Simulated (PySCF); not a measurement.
```xyz
12
charge 0, multiplicity 1
In   -0.4954   -1.0276   -1.1511
Br   -1.5884    0.0360   -3.0933
Br   -0.1783   -3.4604   -0.8455
N    -1.3060   -0.1103    0.6749
In    0.5108    1.0236    1.1533
Br    1.6042   -0.0374    3.0977
Br    0.1907    3.4547    0.8426
N     1.3270    0.0934   -0.6637
H    -1.5604   -0.7891    1.3951
H    -2.1302    0.4694    0.5056
H     2.1398   -0.4979   -0.4795
H     1.6015    0.7629   -1.3851
```

Work out the structure from the coordinates.

It has 12 atoms: 4 bromine, 4 hydrogen, 2 indium and 2 nitrogen (Br4H4In2N2).

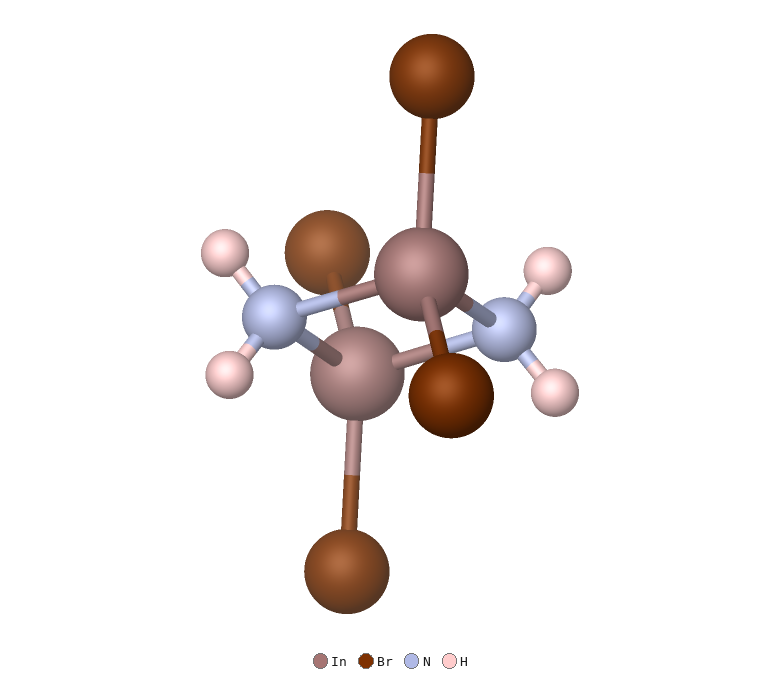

Figure made from data computed with PySCF.

Time and hardware: the B3LYP/pcSseg-1 In:def2-TZVP NMR shielding run behind this took 3.3 min of wall time on one thread of Intel Xeon at 2.5 GHz. Shared host.
